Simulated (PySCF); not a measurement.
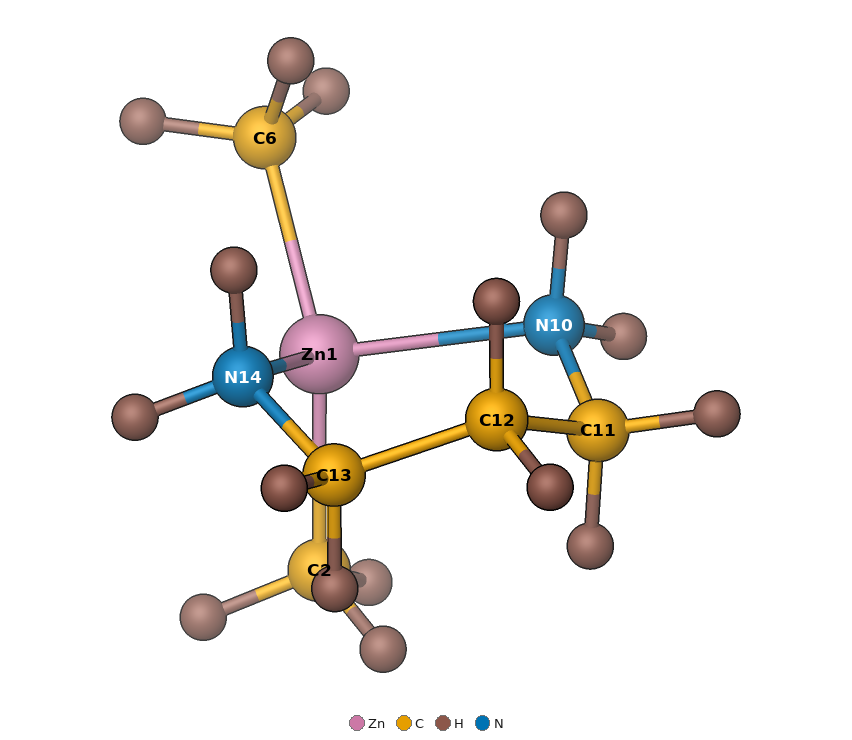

Atoms fade into the background with distance from the viewer. Computed geometry: PBE0-D3(BJ)/def2-SVP optimisation. No frequency run is at hand to confirm it as a minimum.

Question: What is the conformation of the ring Zn1–N10–C11–C12–C13–N14?

Answer: It is a chair (Cremer–Pople θ = 2°, folded into 0 to 90°). The Cremer–Pople amplitude Q is 0.64 Å.

Question: Give the torsion angles round the ring, beginning with the bond from its second to its third atom.

Answer: −61°, 69°, −70°, 62°, −46°, 45°.

Question: Are the substituents other than hydrogen axial or equatorial?

Answer: C2 on Zn1 is axial.

Run time: the PBE0-D3(BJ)/def2-SVP geometry optimisation behind this (24 atoms in its input) took 2.6 min of wall time on 2 threads of Intel Xeon 6975P-C, with a peak memory of 1.3 GiB. The host was shared, so the time is rough.
